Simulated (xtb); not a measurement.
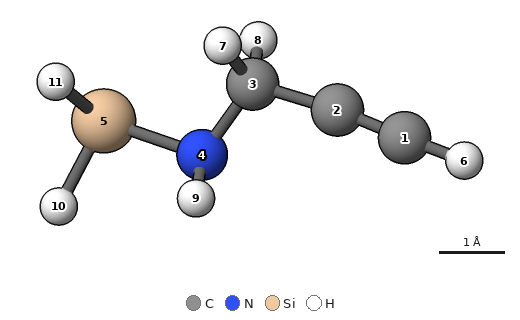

**Figure 1.** The structure as given in the input (ball-and-stick view, seen at a tilt; atoms are numbered from 1 in the order of the input).

Molecular dynamics, with input and output: C₃H₆NSi (charge −1)

C₃H₆NSi, charge −1, SMILES C#CCN[SiH2-], computed with GFN2-xTB (xtb 6.7.1).

The starting geometry was optimised with GFN2-xTB.

**Input (geom.xyz)**
```
11

C     -1.634393     1.778694     1.467539
C     -1.042245     0.805681     1.088643
C     -0.254994    -0.289330     0.545377
N      0.125633    -0.066712    -0.806107
Si     0.907055    -1.502221    -1.523257
H     -2.178868     2.609279     1.811013
H      0.606309    -0.456702     1.242488
H     -0.844314    -1.218453     0.553950
H      0.658682     0.800725    -0.877093
H      1.449203    -0.864498    -2.774732
H      2.207923    -1.596463    -0.727812
```

**File detailed.inp**
```
$md
   temp=500
   time=0.2
   step=1
   dump=20
   hmass=1
   shake=0
   nvt=false
$end
```

Run as:
```bash
xtb geom.xyz --chrg -1 --gfn 2 --md -I detailed.inp --parallel 1 | tee geom.out
```

**The program's output**
```
* xtb version 6.7.1
   ID    Z sym.   atoms
    1    6 C      1-3
    2    7 N      4
    3   14 Si     5
    4    1 H      6-11

           -------------------------------------------------
          |                Calculation Setup                |
           -------------------------------------------------

          program call               : xtb geom.xyz --chrg -1 --gfn 2 --md -I detailed.inp --parallel 1
          coordinate file            : geom.xyz
          omp threads                :                     1

           -------------------------------------------------
          |                 G F N 2 - x T B                 |
           -------------------------------------------------

      * Hamiltonian:
        H0-scaling (s, p, d)           1.850000    2.230000    2.230000
        zeta-weighting                 0.500000
      * Dispersion:
        s8                             2.700000
        a1                             0.520000
        a2                             5.000000
        s9                             5.000000
      * Repulsion:
        kExp                           1.500000    1.000000
        rExp                           1.000000
      * Coulomb:
        alpha                          2.000000
        third order                    shell-resolved
        anisotropic                    true
        a3                             3.000000
        a5                             4.000000
        cn-shift                       1.200000
        cn-exp                         4.000000
        max-rad                        5.000000

          ...................................................
          :                      SETUP                      :
          :.................................................:
          :  # basis functions                  32          :
          :  # atomic orbitals                  31          :
          :  # shells                           17          :
          :  # electrons                        28          :
          :  max. iterations                   250          :
          :  Hamiltonian                  GFN2-xTB          :
          :  restarted?                      false          :
          :  GBSA solvation                  false          :
          :  PC potential                    false          :
          :  electronic temp.          300.0000000     K    :
          :  accuracy                    1.0000000          :
          :  -> integral cutoff          0.2500000E+02      :
          :  -> integral neglect         0.1000000E-07      :
          :  -> SCF convergence          0.1000000E-05 Eh   :
          :  -> wf. convergence          0.1000000E-03 e    :
          :  Broyden damping             0.4000000          :
          :  net charge                         -1          :
          :  unpaired electrons                  0          :
          ...................................................

 iter      E             dE          RMSdq      gap      omega  full diag
   1    -14.3492046 -0.143492E+02  0.900E+00    3.56       0.0  T
   2    -14.4059012 -0.566965E-01  0.654E+00    2.42       1.0  T
   3    -14.4003184  0.558281E-02  0.320E+00    1.37       1.0  T
   4    -14.3486035  0.517149E-01  0.280E+00    1.39       1.0  T
   5    -14.4145051 -0.659016E-01  0.990E-01    1.41       1.0  T
   6    -14.4147283 -0.223139E-03  0.355E-01    1.55       1.0  T
   7    -14.4148242 -0.959504E-04  0.889E-02    1.51       1.0  T
   8    -14.4148346 -0.104089E-04  0.523E-02    1.50       1.0  T
   9    -14.4148350 -0.365598E-06  0.253E-02    1.50       1.2  T
  10    -14.4148353 -0.334787E-06  0.587E-03    1.49       5.1  T
  11    -14.4148354 -0.333196E-07  0.281E-03    1.50      10.7  T
  12    -14.4148354 -0.556810E-08  0.479E-04    1.50      62.9  T
  13    -14.4148354 -0.704148E-10  0.135E-04    1.50     223.8  T

   *** convergence criteria satisfied after 13 iterations ***

         #    Occupation            Energy/Eh            Energy/eV
      -------------------------------------------------------------
         1        2.0000           -0.4706269             -12.8064
       ...           ...                  ...                  ...
         8        2.0000           -0.2997101              -8.1555
         9        2.0000           -0.2704263              -7.3587
        10        2.0000           -0.2621539              -7.1336
        11        2.0000           -0.2108835              -5.7384
        12        2.0000           -0.1833110              -4.9881
        13        2.0000           -0.1515236              -4.1232
        14        2.0000           -0.0693133              -1.8861 (HOMO)
        15                         -0.0143659              -0.3909 (LUMO)
        16                         -0.0097686              -0.2658
        17                          0.0738404               2.0093
        18                          0.0808085               2.1989
        19                          0.1750947               4.7646
       ...                                ...                  ...
        31                          1.5476450              42.1136
      -------------------------------------------------------------
                  HL-Gap            0.0549474 Eh            1.4952 eV
             Fermi-level           -0.0418426 Eh           -1.1386 eV

 SCC (total)                   0 d,  0 h,  0 min,  0.006 sec
 SCC setup                      ...        0 min,  0.000 sec (  1.373%)
 Dispersion                     ...        0 min,  0.000 sec (  0.805%)
 classical contributions        ...        0 min,  0.000 sec (  0.284%)
 integral evaluation            ...        0 min,  0.001 sec ( 14.726%)
 iterations                     ...        0 min,  0.003 sec ( 51.877%)
 molecular gradient             ...        0 min,  0.002 sec ( 29.664%)
 printout                       ...        0 min,  0.000 sec (  1.148%)

         :::::::::::::::::::::::::::::::::::::::::::::::::::::
         ::                     SUMMARY                     ::
         :::::::::::::::::::::::::::::::::::::::::::::::::::::
         :: total energy             -14.177317639962 Eh    ::
         :: gradient norm              0.000063467921 Eh/a0 ::
         :: HOMO-LUMO gap              1.495195219614 eV    ::
         ::.................................................::
         :: SCC energy               -14.414841666743 Eh    ::
         :: -> isotropic ES            0.131433433432 Eh    ::
         :: -> anisotropic ES         -0.003431405676 Eh    ::
         :: -> anisotropic XC          0.003288155804 Eh    ::
         :: -> dispersion             -0.009251182233 Eh    ::
         :: repulsion energy           0.237524026780 Eh    ::
         :: add. restraining           0.000000000000 Eh    ::
         :: total charge              -1.000000000000 e     ::
         :::::::::::::::::::::::::::::::::::::::::::::::::::::

           -------------------------------------------------
          |                Property Printout                |
           -------------------------------------------------

    * Orbital Energies and Occupations

         #    Occupation            Energy/Eh            Energy/eV
      -------------------------------------------------------------
         1        2.0000           -0.4706269             -12.8064
         2        2.0000           -0.4542866             -12.3618
         3        2.0000           -0.4179229             -11.3723
         4        2.0000           -0.3824510             -10.4070
         5        2.0000           -0.3746456             -10.1946
         6        2.0000           -0.3479968              -9.4695
         7        2.0000           -0.3271746              -8.9029
         8        2.0000           -0.2997101              -8.1555
         9        2.0000           -0.2704263              -7.3587
        10        2.0000           -0.2621539              -7.1336
        11        2.0000           -0.2108835              -5.7384
        12        2.0000           -0.1833110              -4.9881
        13        2.0000           -0.1515236              -4.1232
        14        2.0000           -0.0693133              -1.8861 (HOMO)
        15                         -0.0143659              -0.3909 (LUMO)
        16                         -0.0097686              -0.2658
        17                          0.0738404               2.0093
        18                          0.0808085               2.1989
        19                          0.1750947               4.7646
        20                          0.1973747               5.3708
        21                          0.2308264               6.2811
        22                          0.2447648               6.6604
        23                          0.3163543               8.6084
        24                          0.3293903               8.9632
        25                          0.3659425               9.9578
       ...                                ...                  ...
        31                          1.5476450              42.1136
      -------------------------------------------------------------
                  HL-Gap            0.0549474 Eh            1.4952 eV
             Fermi-level           -0.0418426 Eh           -1.1386 eV

     #   Z          covCN         q      C6AA      α(0)
     1   6 C        1.909    -0.147    35.278     9.592
     2   6 C        1.967    -0.043    32.233     9.169
     3   6 C        3.827     0.085    19.145     6.226
     4   7 N        2.593    -0.436    31.397     8.322
     5  14 Si       2.710     0.093   194.077    30.596
     6   1 H        0.928     0.023     2.685     2.562
     7   1 H        0.920    -0.043     3.924     3.098
     8   1 H        0.923    -0.000     3.059     2.735
     9   1 H        0.860     0.049     2.343     2.398
    10   1 H        0.904    -0.287    20.493     7.082
    11   1 H        0.893    -0.294    21.663     7.284

 Mol. C6AA /au·bohr⁶  :       2608.184825
 Mol. C8AA /au·bohr⁸  :      79776.247788
 Mol. α(0) /au        :         89.063316

Wiberg/Mayer (AO) data.
largest (>0.10) Wiberg bond orders for each atom

 ---------------------------------------------------------------------------
     #   Z sym  total        # sym  WBO       # sym  WBO       # sym  WBO
 ---------------------------------------------------------------------------
     1   6 C    3.969 --     2 C    2.863     6 H    0.975
     2   6 C    3.966 --     1 C    2.863     3 C    1.034
     3   6 C    3.993 --     4 N    1.071     2 C    1.034     8 H    0.957
                             7 H    0.938
     4   7 N    2.972 --     3 C    1.071     9 H    0.987     5 Si   0.779
     5  14 Si   2.482 --    10 H    0.861    11 H    0.856     4 N    0.779
     6   1 H    0.999 --     1 C    0.975
     7   1 H    0.998 --     3 C    0.938
     8   1 H    1.000 --     3 C    0.957
     9   1 H    0.998 --     4 N    0.987
    10   1 H    0.917 --     5 Si   0.861
    11   1 H    0.913 --     5 Si   0.856
 ---------------------------------------------------------------------------

Topologies differ in total number of bonds
Writing topology from bond orders to xtbtopo.mol

molecular dipole:
                 x           y           z       tot (Debye)
 q only:       -1.543       0.767       1.794
   full:       -0.935       2.091       2.341       8.323
molecular quadrupole (traceless):
                xx          xy          yy          xz          yz          zz
 q only:       -1.396       8.847       5.162       9.546      -6.314      -3.766
  q+dip:        4.755       8.155       0.541       7.554     -11.933      -5.296
   full:        3.918       7.234      -1.061       6.915     -11.685      -2.857

           -------------------------------------------------
          | TOTAL ENERGY              -14.177317639962 Eh   |
          | GRADIENT NORM               0.000063467921 Eh/α |
          | HOMO-LUMO GAP               1.495195219614 eV   |
           -------------------------------------------------
           -------------------------------------------------
          |               Molecular Dynamics                |
           -------------------------------------------------
 trajectories on xtb.trj or xtb.trj.<n>

 MD time /ps        :    0.20
 dt /fs             :    1.00
 SCC accuracy       :    2.00
 temperature /K     :  500.00
 max steps          :   200
 block length (av.) :  5000
 dumpstep(trj) /fs  :   20.00    20
 dumpstep(coords)/fs: 1000.00  1000
 H atoms mass (amu) :     1
 # deg. of freedom  :    33
 SHAKE off
         time (ps)    <Epot>      Ekin   <T>   T     Etot       error
      0    0.00      0.00000   0.1378    0.    0.   -14.03956    0.0000
 average properties
 Epot               :  -14.036771148349363
 Epot (accurate SCC):  -14.105745283767419
 Ekin               :   6.1018080762718349E-002
 Etot               :  -13.975753067586645
 T                  :   1167.7578259149982
 normal exit of md()

------------------------------------------------------------------------
------------------------------------------------------------------------
 total:
 *  cpu-time:     0 d,  0 h,  0 min,  1.002 sec
 * ratio c/w:     1.000 speedup
 SCF:
 *  cpu-time:     0 d,  0 h,  0 min,  0.006 sec
 * ratio c/w:     1.000 speedup
 MD:
 *  cpu-time:     0 d,  0 h,  0 min,  0.986 sec
 * ratio c/w:     1.000 speedup
```

**Standard error**
```
normal termination of xtb
```

**Trajectory as extended XYZ (Å, eV, eV/Å), 10 frames, from step=0 to step=9**
```
11
Properties=species:S:1:pos:R:3 step=0 time_fs=0.0 energy=-385.78447
C    -1.6344    1.7787    1.4675
C    -1.0422    0.8057    1.0886
C    -0.2550   -0.2893    0.5454
N     0.1256   -0.0667   -0.8061
Si    0.9071   -1.5022   -1.5233
H    -2.1789    2.6093    1.8110
H     0.6063   -0.4567    1.2425
H    -0.8443   -1.2185    0.5540
H     0.6587    0.8007   -0.8771
H     1.4492   -0.8645   -2.7747
H     2.2079   -1.5965   -0.7278
11
Properties=species:S:1:pos:R:3 step=1 time_fs=20.0 energy=-384.19377
C    -1.4481    1.8715    1.3979
C    -1.1400    0.7294    1.0771
C    -0.3524   -0.4662    0.6621
N     0.0588   -0.0797   -0.7637
Si    0.9390   -1.4784   -1.5779
H    -1.9693    2.7296    1.2328
H     0.4648   -0.3760    1.4353
H    -1.0893   -1.2027    0.4624
H     0.8004    0.7172   -0.8493
H     0.7921   -0.6326   -2.8212
H     2.8743   -0.6672   -0.0623
11
Properties=species:S:1:pos:R:3 step=2 time_fs=40.0 energy=-383.27942
C    -1.3679    1.9121    1.1975
C    -1.1025    0.7196    1.1102
C    -0.4493   -0.5032    0.6278
N     0.0069   -0.3181   -0.6062
Si    0.9569   -1.3662   -1.5669
H    -1.4618    2.6384    1.8417
H     0.5880   -0.4283    1.3870
H    -1.4031   -1.2195    0.6661
H     0.4773    0.7422   -0.6944
H     1.1942   -0.5915   -3.2773
H     2.4529   -0.3107   -0.6204
11
Properties=species:S:1:pos:R:3 step=3 time_fs=60.0 energy=-383.73553
C    -1.3079    1.9560    1.2384
C    -1.0211    0.7791    1.1264
C    -0.5657   -0.5820    0.7802
N    -0.1224   -0.3730   -0.6806
Si    1.0420   -1.3462   -1.5630
H    -1.5980    2.8562    1.0503
H     0.2070   -0.9314    1.2144
H    -1.4642   -1.3153    0.6553
H    -0.1826    0.7613   -0.9921
H     0.9080   -0.0167   -3.0848
H     3.0988   -0.6119   -1.1246
11
Properties=species:S:1:pos:R:3 step=4 time_fs=80.0 energy=-383.88595
C    -1.2763    1.9506    1.2265
C    -0.9197    0.7917    1.1314
C    -0.6007   -0.4904    0.6753
N    -0.1935   -0.5455   -0.6808
Si    1.0922   -1.2625   -1.5480
H    -1.5724    2.8618    1.2798
H     0.0046   -1.0226    1.5296
H    -1.6619   -1.3767    0.8106
H    -0.7709    0.3721   -1.2168
H     0.7816   -0.3383   -2.7096
H     2.5966   -0.8768   -1.0503
11
Properties=species:S:1:pos:R:3 step=5 time_fs=100.0 energy=-383.06494
C    -1.2590    1.9953    1.2214
C    -0.8555    0.8372    1.1252
C    -0.6642   -0.5389    0.6570
N    -0.3506   -0.5604   -0.6988
Si    1.1447   -1.2722   -1.5485
H    -1.3009    2.7135    1.8461
H     0.0890   -1.2857    1.3233
H    -1.4465   -1.1217    1.1954
H    -1.2822   -0.1815   -1.3252
H     1.6063   -0.6150   -3.2713
H     2.2225    0.0892   -0.5024
11
Properties=species:S:1:pos:R:3 step=6 time_fs=120.0 energy=-384.28639
C    -1.1383    1.9831    1.3987
C    -0.8828    0.8247    1.1138
C    -0.5575   -0.4819    0.5154
N    -0.4647   -0.7345   -0.8942
Si    1.1330   -1.2107   -1.4170
H    -1.3578    2.8770    1.1030
H     0.3512   -0.9047    0.8211
H    -1.4007   -1.3231    0.9488
H    -1.2292   -0.3279   -1.5969
H     0.8981   -0.4930   -2.6550
H     2.1486    0.0963   -0.6044
11
Properties=species:S:1:pos:R:3 step=7 time_fs=140.0 energy=-384.42164
C    -1.0188    1.8796    1.3693
C    -0.8676    0.8165    0.8036
C    -0.5444   -0.5265    0.5673
N    -0.5993   -0.8171   -0.8867
Si    1.1198   -1.1280   -1.3256
H    -1.2930    2.6126    2.0291
H     0.4989   -0.5520    0.9584
H    -1.5098   -1.1432    0.9790
H    -0.9925    0.0459   -1.2847
H     1.0855   -0.4716   -3.0081
H     2.1006    0.1437   -0.8746
11
Properties=species:S:1:pos:R:3 step=8 time_fs=160.0 energy=-384.25049
C    -0.9860    1.8659    1.4225
C    -0.8301    0.8594    0.7654
C    -0.6614   -0.6040    0.5090
N    -0.5303   -0.8513   -0.8407
Si    1.1031   -1.0833   -1.3257
H    -0.8705    2.8697    1.8067
H     0.4646   -0.8409    0.8857
H    -1.5573   -1.0332    1.0004
H    -1.0771   -0.2632   -1.2585
H     1.3477   -1.0485   -3.0312
H     1.6512    0.7548   -0.7242
11
Properties=species:S:1:pos:R:3 step=9 time_fs=180.0 energy=-384.40422
C    -0.8986    1.9518    1.3816
C    -0.7455    0.8104    1.0598
C    -0.8321   -0.5718    0.4465
N    -0.5241   -0.9402   -0.9130
Si    1.1874   -1.0660   -1.3309
H    -1.1618    3.0192    1.2352
H    -0.2120   -1.2144    1.0148
H    -1.9029   -0.9204    0.8814
H    -1.2215   -0.8441   -1.5841
H     0.6732   -0.8344   -2.9015
H     1.3093    1.1644   -1.1034
```

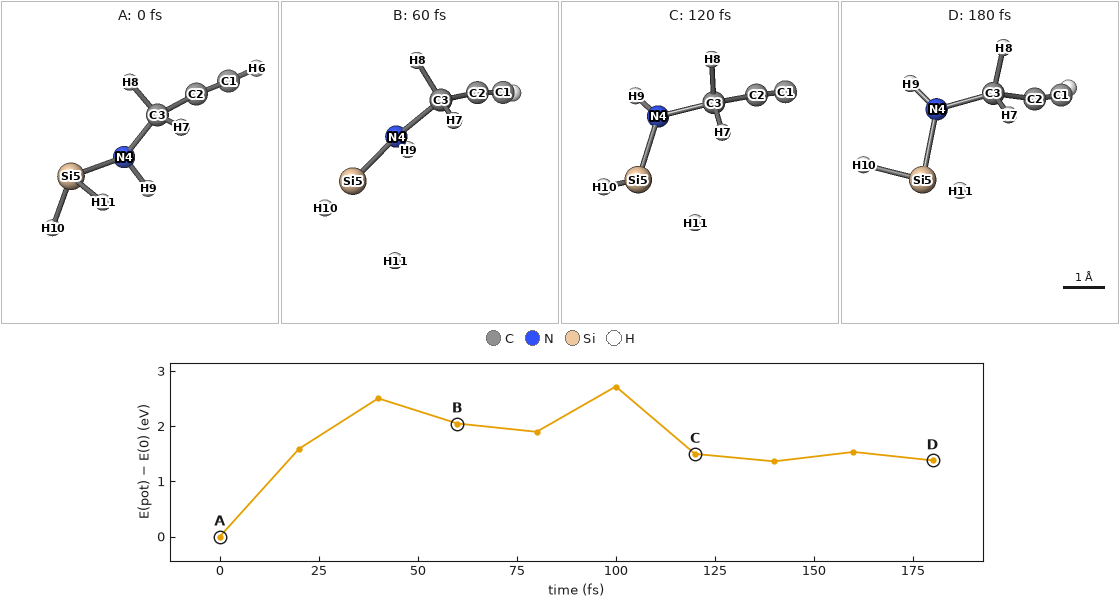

**Figure 2.** Frames of the molecular dynamics (ball-and-stick, seen at a tilt) above the curves, on which the letters mark them. The trajectory kept here has 10 frames over 180 fs. The potential energy ends 1.380 eV above its first value. After an unweighted best fit of the last frame on the first, the root-mean-square displacement is 1.31 Å, and H11 has moved furthest (2.71 Å).

**Key numbers**

```csv
quantity,value
outcome,finished
trajectory,"10 frames kept, 180 fs"
electrons treated,28
potential energy (first step),−14.177318 hartree
dispersion energy (first step),−0.009251 hartree
basis functions (first step),32
hardware,"1 thread of Intel Xeon @ 2.70GHz, 189 GiB of memory available, shared host"
wall time,1.1 s
peak memory,0.071 GiB
```

Settings noted for this run: method = gfn2-xtb; task = md; geo = {"prev": "A"}; x = {"md_temperature": 500, "md_time": 0.2, "time_step": 1, "md_dump": 20, "hydrogen_mass": 1, "shake": 0, "nvt": "false"}. So short a trajectory is not equilibrated.
